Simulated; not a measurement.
# Ca2C: one candidate of a structure search, part 3 of 3

Where does this trial cell of Ca2C go when cell and atoms are let free?

DFT PBE, scalar-relativistic, plane waves, PAW. The steps go on from the part before.

## (5) Final relaxation

The end of the coarse run is the new start. The moments had died out, so spin is switched off.

Contents of input.yaml:

```yaml
crystal:
  lattice:
    - [3.9177001553, 3.5e-09, 0.0]
    - [-1.9588500807, 3.3928278571, 0.0]
    - [0.0, 0.0, 28.7118644]
  atoms:
    - { symbol: Ca, position: [0.3333333333, 0.6666666667, 0.2556191181] }
    - { symbol: Ca, position: [0.6666666667, 0.3333333333, 0.3364706105] }
    - { symbol: C, position: [0.0, 0.0, 0.2960448643] }
  periodic: [true, true, false]
basis:
  ecutwfc: 420
kpoints:
  mp_grid: { grid: [12, 12, 1] }
hamiltonian:
  xc: pbe
scf:
  occupations: { method: gaussian, width: 0.1 }
output:
  forces: true
  stress: true
  eigenvalues: true
  write_density: true
  write_potential: true
  elf: true
  volumetric_format: npy
relax:
  adjacent_minimum: "off"
  f_tol: 0.01
  max_steps: 80
  cell: { stress_2d_tol: 0.02 }
```

The run is started by

```
$ dft run input.yaml --threads 1 --pin off --max-ram 2048MiB --backend cpu --events-out ev --progress --plain --runs-dir out
```

Output:

```text
Warning: RAYON_NUM_THREADS=1 ignored (pool sized by the plan → 1); use --threads N
Engine: dft, aarch64-unknown-linux-gnu
Pseudopotentials: kind: paw
Pseudopotential: Ca, paw, valence charge 10, recommended cutoff 420 eV (normal), Ca.paw
Pseudopotential: C, paw, valence charge 4, recommended cutoff 420 eV (normal), C.paw
Functional definition: PBE
  parameter kappa = 0.804
  parameter beta = 0.06672455060314922
  exchange = pbe_x(kappa = kappa, mu = beta*pi^2/3)
  correlation = pbe_c(beta = beta)
Crystal: 3 atoms, lattice volume = 381.640 Å³
Basis set: ecut = 420 eV, 7583 PW (Γ), exchange–correlation on 54×54×384 points (8 copies of the dense FFT grid, shifted against one another)
Bands: 16, of which v1, the nominal top of the filled ones, is band 12 counted from 1 (11 counted from 0)
Symmetry: 12 space group operations
Space group: P-3m1 (ITA 164), of the structure as read, at distance tolerance 7.3e-5 Å
k-points: 19 of 144
Non-local potential: Ca, projectors of the file, l = 0: 3, l = 1: 2, l = 2: 2
Non-local potential: C, projectors of the file, l = 0: 2, l = 1: 2, l = 2: 1
PAW form: soft (Blöchl's): semilocal exchange-correlation on the pseudo side does not see the compensation charge
PAW one-centre angular grid: Ca, 110 points (default); XC on 64 Gauss nodes
PAW one-centre angular grid: C, 110 points (default); XC on 64 Gauss nodes
Initial density: superposition of atomic densities (neutral atoms: chi_scale 0, normalization atom), corrected by the library's trained network
Initial wavefunctions: pseudopotential atomic-orbital guess
Functional: x = pbe(κ = 0.804, μ = 0.2195149727645171), c = pbe(β = 0.06672455060314922)
SCF iter   1: F=—  HF=-3883.358674 eV  |F-HF|=—  |Δ(HF+E_count)|=         —  Δρ=2.55e-3  dr2=7.53e-2  ethr=1.77e-3  ⟨swp⟩=13.0  Hψ=2744  notcnv=0
preconditioner: auto → LDOS  [metal: Δε(μ)=0.094 eV  Ē_g=4.333 eV  σ=0.100 eV  W_gap=0.47  n_scr=14 (ndim 8)  ℏωp=5.4 eV  f_vac=0.726  D(μ)=2.80/eV (n_scr^D=10)  β→1.0]
SCF iter   2: F=—  HF=-3883.360151 eV  |F-HF|=—  |Δ(HF+E_count)|=   1.48e-3  Δρ=1.28e-3  dr2=1.39e-2  ethr=3.14e-4  ⟨swp⟩=2.3  Hψ=592  notcnv=0
SCF iter   3: F=—  HF=-3883.359492 eV  |F-HF|=—  |Δ(HF+E_count)|=   6.59e-4  Δρ=4.37e-4  dr2=1.29e-3  ethr=5.78e-5  ⟨swp⟩=2.5  Hψ=469  notcnv=0
SCF iter   4: F=—  HF=-3883.359644 eV  |F-HF|=—  |Δ(HF+E_count)|=   1.52e-4  Δρ=1.54e-4  dr2=1.18e-4  ethr=5.36e-6  ⟨swp⟩=2.8  Hψ=540  notcnv=0
SCF iter   5: F=—  HF=-3883.359648 eV  |F-HF|=—  |Δ(HF+E_count)|=   4.48e-6  Δρ=5.04e-5  dr2=8.02e-6  ethr=4.90e-7  ⟨swp⟩=2.0  Hψ=498  notcnv=0
SCF iter   6: F=—  HF=-3883.359743 eV  |F-HF|=—  |Δ(HF+E_count)|=   9.49e-5  Δρ=1.71e-5  dr2=1.82e-6  ethr=3.34e-8  ⟨swp⟩=2.1  Hψ=503  notcnv=0
SCF iter   7: F=—  HF=-3883.359744 eV  |F-HF|=—  |Δ(HF+E_count)|=   4.65e-7  Δρ=4.13e-6  dr2=1.81e-7  ethr=7.58e-9  ⟨swp⟩=2.2  Hψ=406  notcnv=0
SCF iter   8: F=-3883.359744 eV  HF=-3883.359744 eV  |F-HF|=2.90e-9  |Δ(HF+E_count)|=   7.65e-8  Δρ=1.30e-6  dr2=1.10e-8  ethr=4.17e-10  ⟨swp⟩=16.5  Hψ=2722  notcnv=0
SCF 1 converged in 8 iterations: F = -3883.359744 eV  dr2 = 1.10e-8
relax step   1: F+E_penalty+E_count = -3883.35974363 eV  Δ(F+E_penalty+E_count) = +0.000e0 eV  max|allowed force component| = 1.764e-2 eV/Å  Δτ_max = 0.0000 Å  P = -0.027 N/m  Ω = 381.640 Å³  fix = [c, alpha, beta]  reactions: c -0.000 N/m  (8 SCF iters, dr2 threshold 1.00e-7 eV, accepted)
Crystal: 3 atoms, lattice volume = 380.837 Å³
Basis set: ecut = 420 eV, 7523 PW (Γ), exchange–correlation on 54×54×384 points (8 copies of the dense FFT grid, shifted against one another)
Initial density: handed on by an earlier stage of this run
Initial wavefunctions: those handed on with the density
iter 1 solved again at ethr=1.25e-5 eV; its pass at ethr=3.10e-3 eV (dr2=3.00e-3 eV) is discarded
SCF iter   1: F=—  HF=-3883.359568 eV  |F-HF|=—  |Δ(HF+E_count)|=         —  Δρ=5.26e-4  dr2=3.22e-3  ethr=1.25e-5  ⟨swp⟩=2.7  Hψ=2065  notcnv=0
preconditioner: auto → LDOS  [insulator: Δε(μ)=0.148 eV  Ē_g=4.368 eV  σ=0.100 eV  W_gap=0.63  n_scr=14 (ndim 8)  ℏωp=5.4 eV  f_vac=0.734  D(μ)=2.48/eV (n_scr^D=8)  ε∞_Penn≈2.5  β→1.0]
SCF iter   2: F=—  HF=-3883.359446 eV  |F-HF|=—  |Δ(HF+E_count)|=   1.22e-4  Δρ=4.01e-4  dr2=2.20e-3  ethr=1.25e-5  ⟨swp⟩=2.0  Hψ=510  notcnv=0
SCF iter   3: F=—  HF=-3883.359154 eV  |F-HF|=—  |Δ(HF+E_count)|=   2.92e-4  Δρ=1.10e-4  dr2=6.53e-5  ethr=9.15e-6  ⟨swp⟩=3.0  Hψ=527  notcnv=0
SCF iter   4: F=—  HF=-3883.359143 eV  |F-HF|=—  |Δ(HF+E_count)|=   1.12e-5  Δρ=3.54e-5  dr2=4.45e-6  ethr=2.72e-7  ⟨swp⟩=3.3  Hψ=488  notcnv=0
SCF iter   5: F=—  HF=-3883.359241 eV  |F-HF|=—  |Δ(HF+E_count)|=   9.86e-5  Δρ=1.07e-5  dr2=4.10e-7  ethr=1.85e-8  ⟨swp⟩=2.0  Hψ=497  notcnv=0
SCF iter   6: F=—  HF=-3883.359242 eV  |F-HF|=—  |Δ(HF+E_count)|=   1.02e-6  Δρ=3.69e-6  dr2=8.12e-8  ethr=1.71e-9  ⟨swp⟩=2.1  Hψ=505  notcnv=0
SCF iter   7: F=-3883.359242 eV  HF=-3883.359242 eV  |F-HF|=3.33e-9  |Δ(HF+E_count)|=   5.93e-8  Δρ=6.47e-7  dr2=2.48e-9  ethr=8.10e-11  ⟨swp⟩=14.4  Hψ=2678  notcnv=0
SCF 2 converged in 7 iterations: F = -3883.359242 eV  dr2 = 2.48e-9
relax step   2: F+E_penalty+E_count = -3883.35924243 eV  Δ(F+E_penalty+E_count) = +5.012e-4 eV  max|allowed force component| = 7.217e-2 eV/Å  Δτ_max = 0.0124 Å  P = -0.096 N/m  Ω = 380.837 Å³  energy of the carried Pulay correction = +7.079e-5 eV  fix = [c, alpha, beta]  (7 SCF iters, dr2 threshold 1.94e-8 eV, rejected (line search))
Crystal: 3 atoms, lattice volume = 381.295 Å³
Basis set: ecut = 420 eV, 7547 PW (Γ), exchange–correlation on 54×54×384 points (8 copies of the dense FFT grid, shifted against one another)
iter 1 solved again at ethr=8.13e-6 eV; its pass at ethr=3.10e-3 eV (dr2=1.95e-3 eV) is discarded
SCF iter   1: F=—  HF=-3883.360034 eV  |F-HF|=—  |Δ(HF+E_count)|=         —  Δρ=4.24e-4  dr2=2.19e-3  ethr=8.13e-6  ⟨swp⟩=2.7  Hψ=2077  notcnv=0
preconditioner: auto → LDOS  [insulator: Δε(μ)=0.197 eV  Ē_g=4.411 eV  σ=0.100 eV  W_gap=0.69  n_scr=14 (ndim 8)  ℏωp=5.4 eV  f_vac=0.737  D(μ)=2.26/eV (n_scr^D=8)  ε∞_Penn≈2.5  β→1.0]
SCF iter   2: F=—  HF=-3883.359929 eV  |F-HF|=—  |Δ(HF+E_count)|=   1.05e-4  Δρ=3.24e-4  dr2=1.42e-3  ethr=8.13e-6  ⟨swp⟩=2.0  Hψ=496  notcnv=0
SCF iter   3: F=—  HF=-3883.359755 eV  |F-HF|=—  |Δ(HF+E_count)|=   1.75e-4  Δρ=8.89e-5  dr2=4.46e-5  ethr=5.92e-6  ⟨swp⟩=3.0  Hψ=530  notcnv=0
SCF iter   4: F=—  HF=-3883.359751 eV  |F-HF|=—  |Δ(HF+E_count)|=   3.57e-6  Δρ=2.74e-5  dr2=2.61e-6  ethr=1.86e-7  ⟨swp⟩=2.9  Hψ=442  notcnv=0
SCF iter   5: F=—  HF=-3883.359841 eV  |F-HF|=—  |Δ(HF+E_count)|=   8.98e-5  Δρ=8.09e-6  dr2=2.27e-7  ethr=1.09e-8  ⟨swp⟩=2.0  Hψ=498  notcnv=0
SCF iter   6: F=—  HF=-3883.359841 eV  |F-HF|=—  |Δ(HF+E_count)|=   6.46e-7  Δρ=2.63e-6  dr2=4.11e-8  ethr=9.48e-10  ⟨swp⟩=2.1  Hψ=500  notcnv=0
SCF iter   7: F=—  HF=-3883.359841 eV  |F-HF|=—  |Δ(HF+E_count)|=   2.68e-8  Δρ=4.55e-7  dr2=1.36e-9  ethr=1.71e-10  ⟨swp⟩=2.3  Hψ=449  notcnv=0
SCF iter   8: F=—  HF=-3883.359841 eV  |F-HF|=—  |Δ(HF+E_count)|=   3.04e-9  Δρ=7.40e-8  dr2=1.48e-11  ethr=5.69e-12  ⟨swp⟩=2.2  Hψ=539  notcnv=0
SCF iter   9: F=-3883.359841 eV  HF=-3883.359841 eV  |F-HF|=1.77e-11  |Δ(HF+E_count)|=  3.06e-10  Δρ=1.87e-8  dr2=2.92e-12  ethr=1.00e-12  ⟨swp⟩=10.4  Hψ=2021  notcnv=0
SCF 3 converged in 9 iterations: F = -3883.359841 eV  dr2 = 2.92e-12
relax step   3: F+E_penalty+E_count = -3883.35984138 eV  Δ(F+E_penalty+E_count) = -9.776e-5 eV  max|allowed force component| = 2.139e-3 eV/Å  Δτ_max = 0.0030 Å  P = -0.029 N/m  Ω = 381.295 Å³  energy of the carried Pulay correction = +3.043e-5 eV  fix = [c, alpha, beta]  reactions: c -0.000 N/m  (9 SCF iters, accepted)
Crystal: 3 atoms, lattice volume = 381.135 Å³
iter 1 solved again at ethr=6.76e-8 eV; its pass at ethr=3.10e-3 eV (dr2=1.62e-5 eV) is discarded
SCF iter   1: F=—  HF=-3883.359785 eV  |F-HF|=—  |Δ(HF+E_count)|=         —  Δρ=3.29e-5  dr2=1.60e-5  ethr=6.76e-8  ⟨swp⟩=2.0  Hψ=2127  notcnv=0
preconditioner: auto → LDOS  [insulator: Δε(μ)=0.181 eV  Ē_g=4.397 eV  σ=0.100 eV  W_gap=0.67  n_scr=14 (ndim 8)  ℏωp=5.4 eV  f_vac=0.737  D(μ)=2.32/eV (n_scr^D=8)  ε∞_Penn≈2.5  β→1.0]
SCF iter   2: F=—  HF=-3883.359778 eV  |F-HF|=—  |Δ(HF+E_count)|=   7.26e-6  Δρ=2.02e-5  dr2=4.51e-6  ethr=6.65e-8  ⟨swp⟩=2.0  Hψ=367  notcnv=0
SCF iter   3: F=—  HF=-3883.359776 eV  |F-HF|=—  |Δ(HF+E_count)|=   2.00e-6  Δρ=6.70e-6  dr2=3.79e-7  ethr=1.88e-8  ⟨swp⟩=2.7  Hψ=470  notcnv=0
SCF iter   4: F=—  HF=-3883.359863 eV  |F-HF|=—  |Δ(HF+E_count)|=   8.71e-5  Δρ=2.35e-6  dr2=2.65e-8  ethr=1.58e-9  ⟨swp⟩=2.5  Hψ=491  notcnv=0
SCF iter   5: F=—  HF=-3883.359863 eV  |F-HF|=—  |Δ(HF+E_count)|=   4.68e-8  Δρ=7.43e-7  dr2=1.74e-9  ethr=1.10e-10  ⟨swp⟩=2.2  Hψ=510  notcnv=0
SCF iter   6: F=-3883.359863 eV  HF=-3883.359863 eV  |F-HF|=1.56e-9  |Δ(HF+E_count)|=   1.85e-8  Δρ=2.00e-7  dr2=1.94e-10  ethr=5.85e-12  ⟨swp⟩=10.5  Hψ=2223  notcnv=0
SCF 4 converged in 6 iterations: F = -3883.359863 eV  dr2 = 1.94e-10
relax step   4: F+E_penalty+E_count = -3883.35986280 eV  Δ(F+E_penalty+E_count) = -2.141e-5 eV  max|allowed force component| = 9.960e-4 eV/Å  Δτ_max = 0.0001 Å  P = -0.015 N/m  Ω = 381.135 Å³  energy of the carried Pulay correction = +4.454e-5 eV  fix = [c, alpha, beta]  reactions: c -0.000 N/m  (6 SCF iters, dr2 threshold 1.40e-9 eV, accepted)
Initial wavefunctions: pseudopotential atomic-orbital guess (no wavefunctions were taken with the density)
iter 1 solved again at ethr=1.91e-6 eV; its pass at ethr=3.10e-3 eV (dr2=4.59e-4 eV) is discarded
SCF iter   1: F=—  HF=-3883.359747 eV  |F-HF|=—  |Δ(HF+E_count)|=         —  Δρ=2.23e-6  dr2=6.60e-9  ethr=1.91e-6  ⟨swp⟩=3.8  Hψ=3568  notcnv=0
eigensolver tolerance schedule: the retry pair's looser diagonalisation over-reported the residual by 69558.73 of it (diagonalisation noise at an unbounded share of the residual, at the tolerance the schedule requests for it); recorded, not acted on — ethr = c·dr2/N_el stays at c = 1.0e-1
preconditioner: auto → LDOS  [insulator: Δε(μ)=0.179 eV  Ē_g=4.395 eV  σ=0.100 eV  W_gap=0.67  n_scr=14 (ndim 8)  ℏωp=5.4 eV  f_vac=0.737  D(μ)=2.32/eV (n_scr^D=8)  ε∞_Penn≈2.5  β→1.0]
SCF iter   2: F=—  HF=-3883.359829 eV  |F-HF|=—  |Δ(HF+E_count)|=   8.18e-5  Δρ=2.12e-6  dr2=7.46e-9  ethr=2.75e-11  ⟨swp⟩=5.1  Hψ=1066  notcnv=0
SCF iter   3: F=—  HF=-3883.359829 eV  |F-HF|=—  |Δ(HF+E_count)|=  8.28e-10  Δρ=9.34e-7  dr2=1.33e-9  ethr=2.75e-11  ⟨swp⟩=2.0  Hψ=534  notcnv=0
SCF iter   4: F=—  HF=-3883.359829 eV  |F-HF|=—  |Δ(HF+E_count)|=  3.52e-10  Δρ=3.34e-7  dr2=1.97e-10  ethr=5.55e-12  ⟨swp⟩=1.3  Hψ=344  notcnv=0
SCF iter   5: F=—  HF=-3883.359829 eV  |F-HF|=—  |Δ(HF+E_count)|=  3.73e-11  Δρ=5.80e-8  dr2=6.17e-12  ethr=1.00e-12  ⟨swp⟩=2.9  Hψ=582  notcnv=0
SCF iter   6: F=-3883.359829 eV  HF=-3883.359829 eV  |F-HF|=1.36e-12  |Δ(HF+E_count)|=  5.91e-12  Δρ=8.03e-9  dr2=5.72e-13  ethr=1.00e-12  ⟨swp⟩=10.1  Hψ=1801  notcnv=0
SCF 5 converged in 6 iterations: F = -3883.359829 eV  dr2 = 5.72e-13
relax step   5: F+E_penalty+E_count = -3883.35982864 eV  Δ(F+E_penalty+E_count) = +3.416e-5 eV  max|allowed force component| = 9.938e-4 eV/Å  Δτ_max = 0.0000 Å  P = -0.015 N/m  Ω = 381.135 Å³  fix = [c, alpha, beta]  reactions: c -0.000 N/m  stress off target by 1.54e-2 N/m on what of the cell is left free  SCF on the basis re-selected at this cell (its energy is not comparable with the rows above)  (6 SCF iters)
basis re-selected at this cell: Δ(F+E_penalty+E_count) = +3.416e-5 eV, ΔP = -0.001 N/m vs the last step (what re-selecting the basis moved, of the pressure what is left beyond the Pulay correction that the steps carried, after the strain that the cell walked since its last selection, with what the two solves' SCF thresholds leave and, on support functions, any second-order correction that the steps lacked; it is no measure of the basis error at this ecutwfc). This SCF's stress stands 1.54e-2 N/m from its target on what of the cell is left free (relax.cell.stress_2d_tol is 2.00e-2 N/m) and its largest allowed force component is 9.94e-4 eV/Å (relax.f_tol is 1.00e-2 eV/Å): within both
SCF converged after 6 iterations
Free energy (F): -3883.359829 eV
Harris-Foulkes:  -3883.359829 eV  (|F-HF|=1.36e-12)
Internal energy: -3883.348210 eV  (E = F + TS)
E sigma→0 (E₀):  -3883.354019 eV
Entropy (-TS):   -0.011619 eV (-3.873 meV/atom)
Fermi energy:    -2.305544 eV
--- Per-component energies (eV) ---
  E_band       = -490.728833
  E_kinetic    = 641.076295
  E_local      = -24526.056013  (includes V_loc(G=0)·N_el)
  E_nonlocal   = 154.673325
  E_hartree    = 11887.313359
  E_xc         = -321.378753
  E_vxc        = -400.382385  (∫ρ·V_xc dr)
  E_paw        = -1815.069282  (= ΣΔE_a)
  E_vpaw       = -134.666678  (= ΣTr[D̂ρ^β])
  E_aug_tail   = -0.000007  (compensation charges beyond the density's cutoff)
  E_ewald      = 10096.092868
  E_smearing   = -0.011619  (= −TS)
  E_closure    = -0.000000  (closes the sum)
  Σ components = -3883.359829   (vs F -3883.359829, Δ=0.00e0)
--- Forces (eV/Å), atoms counted from 1 ---
  atom   1  Ca     0.00000000     0.00000000     0.00099378
  atom   2  Ca    -0.00000000    -0.00000000    -0.00099378
  atom   3  C      0.00000000     0.00000000     0.00000000
  max |Σ_I F_I| component: 9.25e-18 eV/Å
--- 2D stress c σ (N/m, compression-positive) ---
       -0.015380       0.000000      -0.000000
        0.000000      -0.015380       0.000000
       -0.000000       0.000000      -0.000000
  P = ½ c Tr σ = -0.0154 N/m
--- Band table (eV; the first three rows and the last of 19) ---
  k-point 0: bands = ["-42.4848", "-42.4145", "-23.8093", "-23.4902", "-23.4371", "-23.4371", "-23.3471", "-23.3471", "-10.4669", "-4.4589", "-2.8042", "-2.5513", "-2.5513", "-1.9355 (-1.9356°)", "-0.2099", "0.0126"]
  k-point 1: bands = ["-42.4830", "-42.4149", "-23.8061", "-23.5090", "-23.4424", "-23.4310", "-23.3537", "-23.3461", "-10.4290", "-4.3694", "-3.0120", "-2.5328", "-2.3674", "-1.8673 (-1.8674°)", "-0.1011", "0.0931"]
  k-point 2: bands = ["-42.4780", "-42.4160", "-23.7971", "-23.5498", "-23.4559", "-23.4268", "-23.3699", "-23.3441", "-10.3259", "-4.1178", "-3.3041", "-2.4851", "-2.0821", "-1.6675", "0.1930", "0.3318"]
  k-point 18: bands = ["-42.4377", "-42.4377", "-23.7033", "-23.7033", "-23.6055", "-23.4006", "-23.4006", "-23.3912", "-9.8616", "-3.1628", "-3.1628", "-2.5758", "-0.4234", "-0.4234", "-0.1152", "1.1609"]
  ° read free of the cell's end (the report's vacuum.weakly_bound_levels)
--- Relaxed structure (4 steps of the walk, 3 accepted, 1 SCFs on fresh bases) ---
  F+E_penalty+E_count = -3883.35982864 eV   max|allowed force component| = 9.938e-4 eV/Å   (the final SCF, on the basis selected at the relaxed cell)
  cell:  # Å, volume = 381.1350 Å³
    - [3.915104830389735, 3.508592520919806e-9, -1.1922818480767822e-82]
    - [-1.9575524182333979, 3.3905802398423805, 1.6106921933160346e-82]
    - [-8.737941501890306e-82, 8.585657644723e-82, 28.7118644]
  atoms:
    - { symbol: Ca, position: [0.3333333333333333, 0.6666666666666666, 0.25551101603783966] }
    - { symbol: Ca, position: [0.6666666666666666, 0.3333333333333333, 0.3365787125621603] }
    - { symbol: C, position: [-4.8019562284673987e-35, -5.9129938005381044e-36, 0.29604486429999993] }
```

Wall time 33 s (1 thread of Arm Neoverse V2, shared host); peak memory 0.54 GiB.

The steps of the relaxation:

```tsv
step	energy from step 1 (eV/cell)	largest force component (eV/Å)	area (Å²)
1	0.0000	0.0176	13.292
2	0.0005	0.0722	13.264
3	-0.0001	0.0021	13.280
4	-0.0001	0.0010	13.274
5	-0.0001	0.0010	13.274
```

Step 1 is the start. The plane-wave basis is chosen anew at step 5, where the geometry repeats and the energy can jump. Not accepted: step 2.

```tsv
	before	after
a (Å)	3.918	3.915
b (Å)	3.918	3.915
γ (°)	120.0	120.0
area (Å²/atom)	4.43	4.42
thickness between outermost nuclei (Å)	2.32	2.33
shortest distance (Å)	2.542	2.542
layer group	p-3m1 (No. 72)	p-3m1 (No. 72)
```

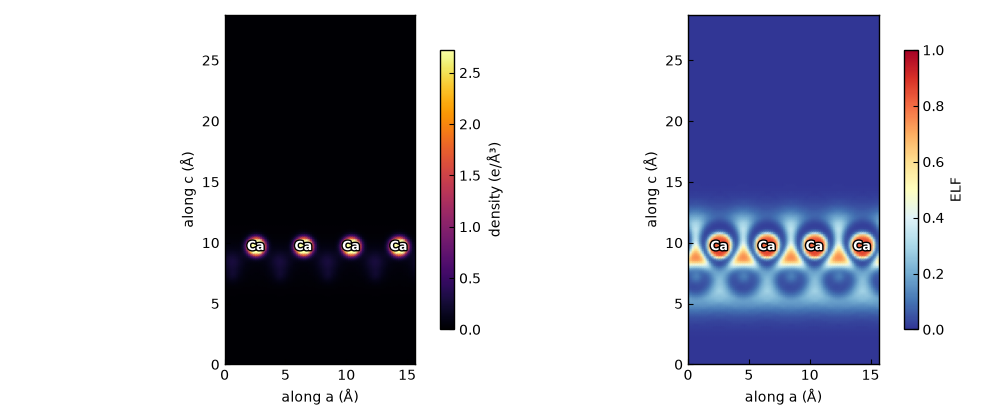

Density (left) and ELF (right) in a lattice plane of the grid's cell (edges 3.92 and 28.71 Å, at 0.333 of the third edge), which holds Ca. Only atoms in the plane are labelled; the density scale stops at 2.72 e/Å³. Both are smooth fields of the valence electrons: close to the nuclei they are not physical.

Maxima of ELF outside the ion cores: 0.85 beside C, off the lines to its neighbours, 0.8 Å from C.

## (6) What came out

The summary covers parts 1 to 3. Changes of volume or cell count from the first structure of part 1.

```
                              quantity                                 value
symmetry at the end (tolerance 0.05 Å)            layer group p-3m1 (No. 72)
                          relaxed cell  a = 3.915 Å, b = 3.915 Å, γ = 120.0°
                                  area                          4.42 Å²/atom
    thickness between outermost nuclei                                2.33 Å
              energy over the elements                         +0.44 eV/atom
                       gap on the mesh                          none (metal)
```

In words: The layer group p-3m1 (No. 72) is kept, and the area per atom grows by 45.5 % from the first guess. The formation energy is positive, so the separate elements lie lower. No finished test with a distortion of lower symmetry is shown, so the end may be a saddle point. Other magnetic orders were not searched.
